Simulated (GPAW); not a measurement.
# Molecular dynamics, with input and output: SiH₂SF

The run: molecular dynamics of SiH₂SF, multiplicity 2. Method and program: AM05/dzp, UKS, scalar-relativistic datasets (GPAW 26.7.0).

The geometry comes from this level: PBE0-D4/def2-TZVP.

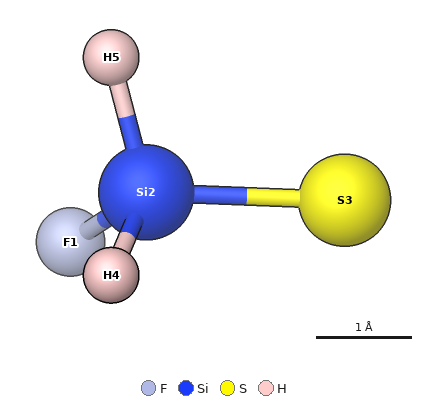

*The starting structure (ball-and-stick view, seen at a tilt; atoms are numbered from 1 in the order of the input).*

Bond lengths as drawn: F–Si 1.60 Å, H–Si 1.48 Å and S–Si 2.10 Å.

Input (fh2ssi_md.py)
```python
import numpy as np
from ase import Atoms, units
from ase.md.nvtberendsen import NVTBerendsen
from ase.md.velocitydistribution import MaxwellBoltzmannDistribution, Stationary, ZeroRotation
from gpaw import GPAW, setup_paths
from gpaw.atom.configurations import parameters
from gpaw.atom.generator import Generator
from gpaw.utilities.adjust_cell import adjust_cell

atoms = Atoms(["F", "Si", "S", "H", "H"],
    positions=[[ -0.324300,  -0.023300,   1.585400],
               [  0.086000,  -0.081000,   0.044500],
               [ -1.148000,   1.061300,  -1.211000],
               [ -0.023500,  -1.493100,  -0.391000],
               [  1.459700,   0.462600,  -0.069300]])
adjust_cell(atoms, 4.5, h=0.13)
atoms.set_initial_magnetic_moments([0.333333, 0.333333, 0.333333, 0.0, 0.0])

for symbol in ["F", "H", "S", "Si"]:
    Generator(symbol, xcname="AM05", scalarrel=True, nofiles=True, txt=None).run(**parameters[symbol])
setup_paths.insert(0, ".")

calc = GPAW(mode="lcao",
            basis="dzp",
            h=0.13,
            xc="AM05",
            occupations={"name": "fermi-dirac", "width": 0.0, "fixmagmom": True},
            mixer={"name": "msr1", "beta": 0.05, "nmaxold": 5, "weight": 1.0},
            maxiter=100,
            symmetry="off",
            txt="fh2ssi.txt")
atoms.calc = calc

rng = np.random.default_rng(120)
MaxwellBoltzmannDistribution(atoms, temperature_K=500, rng=rng)
Stationary(atoms)
ZeroRotation(atoms)
dyn = NVTBerendsen(atoms, timestep=1.0 * units.fs, temperature_K=500, taut=50 * units.fs, trajectory="md.traj", logfile="-")
dyn.run(30)
```

Run as:
```bash
python fh2ssi_md.py
```

Output
```
DeprecationWarning: Use thermalize_momenta
Time[ps]      Etot[eV]     Epot[eV]     Ekin[eV]    T[K]
0.0000         -19.2525     -19.5030       0.2505   387.6
0.0010         -19.2517     -19.5184       0.2667   412.7
0.0020         -19.2509     -19.5224       0.2714   420.0
0.0030         -19.2501     -19.5106       0.2604   402.9
0.0040         -19.2484     -19.4839       0.2355   364.3
0.0050         -19.2456     -19.4478       0.2021   312.8
0.0060         -19.2425     -19.4105       0.1680   259.9
0.0070         -19.2389     -19.3786       0.1397   216.1
0.0080         -19.2351     -19.3553       0.1202   186.0
0.0090         -19.2310     -19.3398       0.1088   168.4
0.0100         -19.2270     -19.3283       0.1013   156.8
0.0110         -19.2229     -19.3149       0.0921   142.5
0.0120         -19.2182     -19.2955       0.0773   119.7
0.0130         -19.2128     -19.2720       0.0593    91.7
0.0140         -19.2069     -19.2534       0.0465    71.9
0.0150         -19.2012     -19.2514       0.0502    77.7
0.0160         -19.1963     -19.2731       0.0768   118.8
0.0170         -19.1926     -19.3128       0.1201   185.9
0.0180         -19.1896     -19.3555       0.1659   256.6
0.0190         -19.1870     -19.3871       0.2001   309.6
0.0200         -19.1845     -19.4019       0.2174   336.4
0.0210         -19.1820     -19.4037       0.2216   342.9
0.0220         -19.1798     -19.4012       0.2215   342.7
0.0230         -19.1776     -19.4037       0.2261   349.9
0.0240         -19.1757     -19.4165       0.2408   372.6
0.0250         -19.1747     -19.4390       0.2643   408.9
0.0260         -19.1744     -19.4640       0.2896   448.1
0.0270         -19.1744     -19.4802       0.3057   473.0
0.0280         -19.1748     -19.4769       0.3021   467.5
0.0290         -19.1741     -19.4496       0.2756   426.4
0.0300         -19.1724     -19.4059       0.2334   361.2
```

Trajectory as extended XYZ (Å, eV, eV/Å), 31 frames, from step=0 to step=30
```
5
Properties=species:S:1:pos:R:3:forces:R:3 step=0 time_fs=0.0 energy=-19.50303 temperature=387.6
F     5.4999    6.1726    7.3782   -0.3025   0.0008   1.4883
Si    5.9101    6.1149    5.8373   -0.1930   0.3164  -1.0421
S     4.6761    7.2572    4.5818   -0.0377   0.0479  -0.1349
H     5.8007    4.7028    5.4018    0.0112  -0.5266  -0.2140
H     7.2839    6.6585    5.7235    0.5328   0.1695  -0.0941
5
Properties=species:S:1:pos:R:3:forces:R:3 step=1 time_fs=1.0 energy=-19.51843 temperature=412.7
F     5.4985    6.1696    7.3819   -0.2367   0.0659   1.2881
Si    5.9102    6.1189    5.8345   -0.1681  -0.0760  -0.8457
S     4.6759    7.2573    4.5814   -0.0254   0.0416  -0.1446
H     5.8139    4.6753    5.4402   -0.0099  -0.2245  -0.2025
H     7.3010    6.6281    5.7077    0.4447   0.1912  -0.0803
5
Properties=species:S:1:pos:R:3:forces:R:3 step=2 time_fs=2.0 energy=-19.52236 temperature=420.0
F     5.4971    6.1666    7.3862   -0.1718   0.1320   1.0572
Si    5.9101    6.1230    5.8314   -0.0662  -0.4648  -0.6346
S     4.6757    7.2573    4.5809   -0.0121   0.0347  -0.1519
H     5.8271    4.6455    5.4767   -0.0258   0.1083  -0.1956
H     7.3225    6.5994    5.6911    0.2679   0.1871  -0.0500
5
Properties=species:S:1:pos:R:3:forces:R:3 step=3 time_fs=3.0 energy=-19.51057 temperature=402.9
F     5.4956    6.1637    7.3911   -0.0977   0.1992   0.7961
Si    5.9101    6.1268    5.8280    0.0852  -0.8082  -0.4044
S     4.6755    7.2574    4.5804    0.0029   0.0251  -0.1550
H     5.8401    4.6167    5.5113   -0.0501   0.4236  -0.1976
H     7.3466    6.5724    5.6739    0.0261   0.1686  -0.0158
5
Properties=species:S:1:pos:R:3:forces:R:3 step=4 time_fs=4.0 energy=-19.48388 temperature=364.3
F     5.4940    6.1609    7.3964   -0.0114   0.2574   0.5235
Si    5.9101    6.1304    5.8245    0.2481  -1.0819  -0.1573
S     4.6753    7.2575    4.5799    0.0185   0.0161  -0.1562
H     5.8527    4.5919    5.5441   -0.0724   0.6685  -0.2134
H     7.3710    6.5470    5.6565   -0.2193   0.1451   0.0176
5
Properties=species:S:1:pos:R:3:forces:R:3 step=5 time_fs=5.0 energy=-19.44777 temperature=312.8
F     5.4924    6.1582    7.4019    0.0783   0.3107   0.2540
Si    5.9101    6.1337    5.8210    0.3896  -1.2797   0.1011
S     4.6751    7.2576    4.5793    0.0339   0.0082  -0.1558
H     5.8647    4.5735    5.5749   -0.0978   0.8392  -0.2520
H     7.3936    6.5229    5.6392   -0.4354   0.1400   0.0593
5
Properties=species:S:1:pos:R:3:forces:R:3 step=6 time_fs=6.0 energy=-19.41054 temperature=259.9
F     5.4909    6.1557    7.4077    0.1595   0.3661   0.0013
Si    5.9103    6.1365    5.8174    0.4875  -1.4030   0.3645
S     4.6749    7.2577    4.5786    0.0473   0.0029  -0.1552
H     5.8759    4.5629    5.6035   -0.1191   0.9113  -0.3041
H     7.4121    6.5000    5.6223   -0.6007   0.1482   0.0872
5
Properties=species:S:1:pos:R:3:forces:R:3 step=7 time_fs=7.0 energy=-19.37856 temperature=216.1
F     5.4894    6.1533    7.4134    0.2285   0.4117  -0.2307
Si    5.9107    6.1388    5.8140    0.5301  -1.4544   0.6266
S     4.6747    7.2578    4.5779    0.0557   0.0023  -0.1554
H     5.8861    4.5609    5.6295   -0.1489   0.8910  -0.3593
H     7.4251    6.4782    5.6061   -0.6993   0.1736   0.1105
5
Properties=species:S:1:pos:R:3:forces:R:3 step=8 time_fs=8.0 energy=-19.35526 temperature=186.0
F     5.4880    6.1511    7.4192    0.2919   0.4405  -0.4443
Si    5.9113    6.1407    5.8107    0.5123  -1.4352   0.8834
S     4.6746    7.2579    4.5771    0.0603   0.0054  -0.1578
H     5.8951    4.5675    5.6523   -0.1793   0.7960  -0.4197
H     7.4315    6.4578    5.5908   -0.7244   0.2192   0.1322
5
Properties=species:S:1:pos:R:3:forces:R:3 step=9 time_fs=9.0 energy=-19.33984 temperature=168.4
F     5.4868    6.1491    7.4248    0.3505   0.4642  -0.6453
Si    5.9120    6.1421    5.8076    0.4325  -1.3414   1.1310
S     4.6744    7.2580    4.5763    0.0595   0.0128  -0.1629
H     5.9025    4.5818    5.6715   -0.2003   0.5991  -0.4817
H     7.4312    6.4390    5.5765   -0.6773   0.2740   0.1385
5
Properties=species:S:1:pos:R:3:forces:R:3 step=10 time_fs=10.0 energy=-19.32834 temperature=156.8
F     5.4857    6.1472    7.4302    0.4038   0.4879  -0.8215
Si    5.9130    6.1431    5.8050    0.2911  -1.1727   1.3640
S     4.6743    7.2581    4.5754    0.0564   0.0225  -0.1672
H     5.9083    4.6021    5.6864   -0.2304   0.3205  -0.5320
H     7.4244    6.4226    5.5633   -0.5617   0.3473   0.1361
5
Properties=species:S:1:pos:R:3:forces:R:3 step=11 time_fs=11.0 energy=-19.31493 temperature=142.5
F     5.4848    6.1456    7.4353    0.4501   0.5151  -0.9739
Si    5.9140    6.1437    5.8027    0.0892  -0.9340   1.5791
S     4.6742    7.2582    4.5745    0.0496   0.0346  -0.1718
H     5.9120    4.6260    5.6966   -0.2595  -0.0304  -0.5831
H     7.4121    6.4091    5.5512   -0.3722   0.4206   0.1243
5
Properties=species:S:1:pos:R:3:forces:R:3 step=12 time_fs=12.0 energy=-19.29551 temperature=119.7
F     5.4841    6.1442    7.4400    0.4923   0.5376  -1.1020
Si    5.9151    6.1440    5.8009   -0.1603  -0.6559   1.7709
S     4.6741    7.2584    4.5734    0.0406   0.0471  -0.1746
H     5.9134    4.6502    5.7014   -0.2832  -0.4227  -0.6226
H     7.3959    6.3994    5.5400   -0.1228   0.4988   0.0971
5
Properties=species:S:1:pos:R:3:forces:R:3 step=13 time_fs=13.0 energy=-19.27204 temperature=91.7
F     5.4836    6.1431    7.4443    0.5306   0.5461  -1.2041
Si    5.9162    6.1440    5.7997   -0.4342  -0.3914   1.9318
S     4.6740    7.2585    4.5723    0.0317   0.0582  -0.1739
H     5.9121    4.6710    5.7003   -0.3036  -0.7795  -0.6501
H     7.3781    6.3942    5.5295    0.1433   0.5703   0.0655
5
Properties=species:S:1:pos:R:3:forces:R:3 step=14 time_fs=14.0 energy=-19.25340 temperature=71.9
F     5.4834    6.1421    7.4482    0.5633   0.5451  -1.2934
Si    5.9172    6.1439    5.7991   -0.7014  -0.2067   2.0518
S     4.6739    7.2587    4.5711    0.0230   0.0666  -0.1699
H     5.9079    4.6851    5.6929   -0.3136  -1.0245  -0.6547
H     7.3610    6.3944    5.5193    0.4017   0.6249   0.0462
5
Properties=species:S:1:pos:R:3:forces:R:3 step=15 time_fs=15.0 energy=-19.25143 temperature=77.7
F     5.4835    6.1414    7.4516    0.5924   0.5349  -1.3758
Si    5.9180    6.1438    5.7992   -0.9133  -0.1692   2.1142
S     4.6738    7.2589    4.5697    0.0175   0.0722  -0.1582
H     5.9004    4.6899    5.6787   -0.3131  -1.0851  -0.6305
H     7.3469    6.4007    5.5089    0.5884   0.6491   0.0300
5
Properties=species:S:1:pos:R:3:forces:R:3 step=16 time_fs=16.0 energy=-19.27308 temperature=118.8
F     5.4839    6.1410    7.4545    0.6166   0.5118  -1.4411
Si    5.9185    6.1435    5.8000   -1.0266  -0.2981   2.0959
S     4.6738    7.2591    4.5683    0.0145   0.0744  -0.1393
H     5.8895    4.6843    5.6576   -0.2992  -0.9194  -0.5822
H     7.3380    6.4137    5.4983    0.6676   0.6369   0.0441
5
Properties=species:S:1:pos:R:3:forces:R:3 step=17 time_fs=17.0 energy=-19.31275 temperature=185.9
F     5.4847    6.1408    7.4567    0.6357   0.4755  -1.4877
Si    5.9187    6.1432    5.8016   -1.0189  -0.5464   1.9846
S     4.6737    7.2594    4.5667    0.0166   0.0707  -0.1138
H     5.8754    4.6695    5.6302   -0.2534  -0.5658  -0.4939
H     7.3352    6.4333    5.4879    0.5941   0.5826   0.0922
5
Properties=species:S:1:pos:R:3:forces:R:3 step=18 time_fs=18.0 energy=-19.35550 temperature=256.6
F     5.4858    6.1408    7.4582    0.6475   0.4314  -1.5094
Si    5.9185    6.1427    5.8040   -0.9048  -0.8277   1.7827
S     4.6736    7.2597    4.5651    0.0249   0.0621  -0.0804
H     5.8586    4.6490    5.5975   -0.1967  -0.1443  -0.3832
H     7.3383    6.4588    5.4782    0.4049   0.4837   0.1643
5
Properties=species:S:1:pos:R:3:forces:R:3 step=19 time_fs=19.0 energy=-19.38709 temperature=309.6
F     5.4872    6.1410    7.4590    0.6518   0.3823  -1.5027
Si    5.9180    6.1419    5.8069   -0.7260  -1.0623   1.5104
S     4.6736    7.2600    4.5635    0.0361   0.0488  -0.0417
H     5.8399    4.6269    5.5610   -0.1211   0.2918  -0.2435
H     7.3452    6.4892    5.4701    0.1374   0.3488   0.2540
5
Properties=species:S:1:pos:R:3:forces:R:3 step=20 time_fs=20.0 energy=-19.40189 temperature=336.4
F     5.4890    6.1415    7.4590    0.6476   0.3307  -1.4643
Si    5.9173    6.1407    5.8104   -0.5293  -1.2055   1.1954
S     4.6735    7.2603    4.5618    0.0481   0.0332  -0.0009
H     5.8199    4.6075    5.5219   -0.0467   0.6505  -0.0992
H     7.3536    6.5232    5.4644   -0.1367   0.2082   0.3389
5
Properties=species:S:1:pos:R:3:forces:R:3 step=21 time_fs=21.0 energy=-19.40367 temperature=342.9
F     5.4911    6.1421    7.4582    0.6360   0.2801  -1.3942
Si    5.9164    6.1390    5.8144   -0.3526  -1.2437   0.8636
S     4.6735    7.2607    4.5602    0.0621   0.0162   0.0416
H     5.7994    4.5942    5.4818    0.0264   0.9093   0.0436
H     7.3608    6.5592    5.4619   -0.3784   0.0513   0.4171
5
Properties=species:S:1:pos:R:3:forces:R:3 step=22 time_fs=22.0 energy=-19.40124 temperature=342.7
F     5.4935    6.1429    7.4568    0.6134   0.2295  -1.2911
Si    5.9153    6.1370    5.8186   -0.2180  -1.1825   0.5354
S     4.6735    7.2610    4.5585    0.0743   0.0006   0.0833
H     5.7790    4.5895    5.4419    0.1054   1.0575   0.1715
H     7.3643    6.5959    5.4635   -0.5631  -0.0864   0.4728
5
Properties=species:S:1:pos:R:3:forces:R:3 step=23 time_fs=23.0 energy=-19.40369 temperature=349.9
F     5.4963    6.1437    7.4547    0.5763   0.1771  -1.1557
Si    5.9142    6.1345    5.8231   -0.1346  -1.0341   0.2262
S     4.6735    7.2613    4.5569    0.0832  -0.0138   0.1218
H     5.7596    4.5949    5.4036    0.1622   1.0923   0.2713
H     7.3625    6.6319    5.4697   -0.6731  -0.2067   0.5145
5
Properties=species:S:1:pos:R:3:forces:R:3 step=24 time_fs=24.0 energy=-19.41651 temperature=372.6
F     5.4994    6.1447    7.4520    0.5211   0.1223  -0.9897
Si    5.9130    6.1317    5.8276   -0.1025  -0.8074  -0.0523
S     4.6736    7.2617    4.5552    0.0865  -0.0220   0.1544
H     5.7416    4.6108    5.3677    0.2113   1.0296   0.3536
H     7.3542    6.6660    5.4810   -0.7151  -0.3004   0.5229
5
Properties=species:S:1:pos:R:3:forces:R:3 step=25 time_fs=25.0 energy=-19.43898 temperature=408.9
F     5.5027    6.1457    7.4488    0.4523   0.0708  -0.8029
Si    5.9118    6.1285    5.8322   -0.1202  -0.5076  -0.2895
S     4.6736    7.2620    4.5537    0.0875  -0.0293   0.1855
H     5.7256    4.6366    5.3351    0.2419   0.8502   0.3941
H     7.3389    6.6974    5.4973   -0.6562  -0.3633   0.5024
5
Properties=species:S:1:pos:R:3:forces:R:3 step=26 time_fs=26.0 energy=-19.46399 temperature=448.1
F     5.5063    6.1468    7.4451    0.3715   0.0262  -0.5954
Si    5.9106    6.1252    5.8367   -0.1832  -0.1398  -0.4736
S     4.6737    7.2623    4.5521    0.0819  -0.0318   0.2109
H     5.7118    4.6705    5.3063    0.2538   0.5567   0.3818
H     7.3174    6.7252    5.5184   -0.5223  -0.3867   0.4711
5
Properties=species:S:1:pos:R:3:forces:R:3 step=27 time_fs=27.0 energy=-19.48015 temperature=473.0
F     5.5101    6.1479    7.4412    0.2810  -0.0213  -0.3724
Si    5.9092    6.1219    5.8410   -0.2861   0.2821  -0.5977
S     4.6738    7.2627    4.5507    0.0725  -0.0320   0.2304
H     5.7005    4.7098    5.2811    0.2476   0.1746   0.3217
H     7.2908    6.7494    5.5441   -0.3131  -0.3717   0.4045
5
Properties=species:S:1:pos:R:3:forces:R:3 step=28 time_fs=28.0 energy=-19.47690 temperature=467.5
F     5.5140    6.1490    7.4371    0.1824  -0.0779  -0.1309
Si    5.9078    6.1186    5.8451   -0.4195   0.7283  -0.6672
S     4.6740    7.2630    4.5493    0.0605  -0.0302   0.2457
H     5.6915    4.7507    5.2590    0.2152  -0.2741   0.2187
H     7.2612    6.7700    5.5737   -0.0455  -0.3169   0.3188
5
Properties=species:S:1:pos:R:3:forces:R:3 step=29 time_fs=29.0 energy=-19.44964 temperature=426.4
F     5.5180    6.1500    7.4329    0.0815  -0.1444   0.1303
Si    5.9062    6.1156    5.8490   -0.5688   1.1478  -0.7065
S     4.6741    7.2633    4.5480    0.0487  -0.0288   0.2585
H     5.6846    4.7889    5.2389    0.1773  -0.7198   0.0816
H     7.2311    6.7874    5.6065    0.2619  -0.2233   0.2247
5
Properties=species:S:1:pos:R:3:forces:R:3 step=30 time_fs=30.0 energy=-19.40586 temperature=361.2
F     5.5221    6.1509    7.4287   -0.0272  -0.2118   0.4099
Si    5.9045    6.1129    5.8526   -0.7112   1.4730  -0.7635
S     4.6743    7.2635    4.5468    0.0382  -0.0296   0.2690
H     5.6793    4.8203    5.2197    0.1445  -1.1014  -0.0525
H     7.2035    6.8027    5.6414    0.5653  -0.1252   0.1385
```

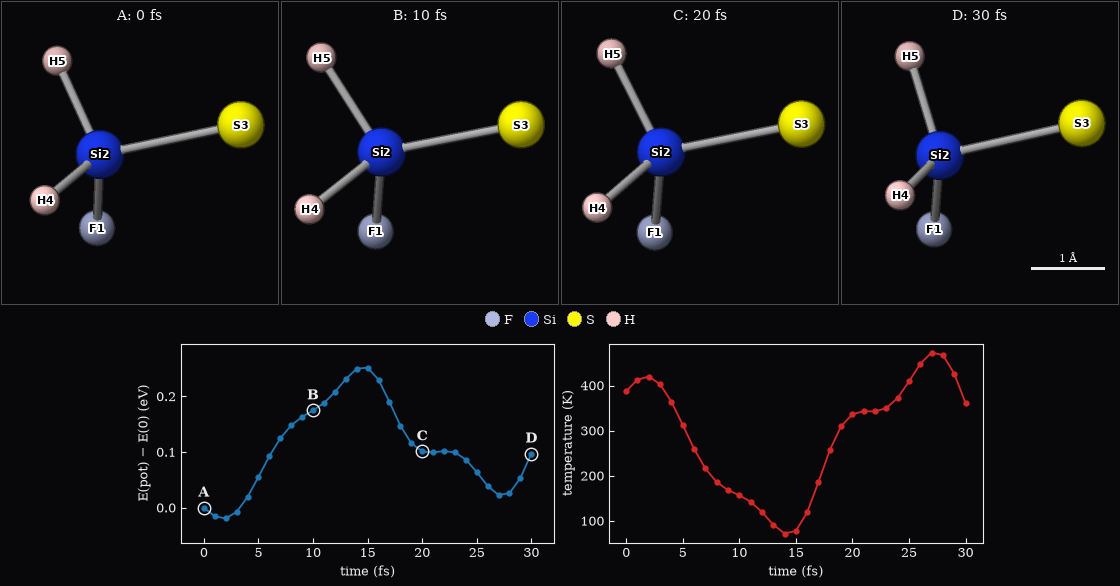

*Frames of the molecular dynamics (ball-and-stick, seen at a tilt) above the curves, on which the letters mark them.*

The trajectory kept here has 31 frames over 30 fs. The temperature starts at 388 K, ranges from 72 to 473 K and averages 330 K over the second half. The potential energy ends 0.097 eV above its first value. After an unweighted best fit of the last frame on the first, the root-mean-square displacement is 0.11 Å.

Summary

| quantity | value |
| --- | --- |
| outcome | finished |
| mean temperature over the second half | 330 K |
| trajectory | 31 frames kept, 30 fs |
| basis functions (step not recorded) | 49 |
| hardware | 1 thread of Arm Neoverse V2, 24 GiB of memory available, shared host |
| wall time | 23 min |
| peak memory | 2 GiB |

Settings chosen away from the usual ones: mixer set to msr1; beta set to 0.05; nmaxold set to 5; weight set to 1.0; h set to 0.13 (from 0.18). Further notes kept with the run: datasets made with stock radii, not tested. So short a trajectory is not equilibrated.
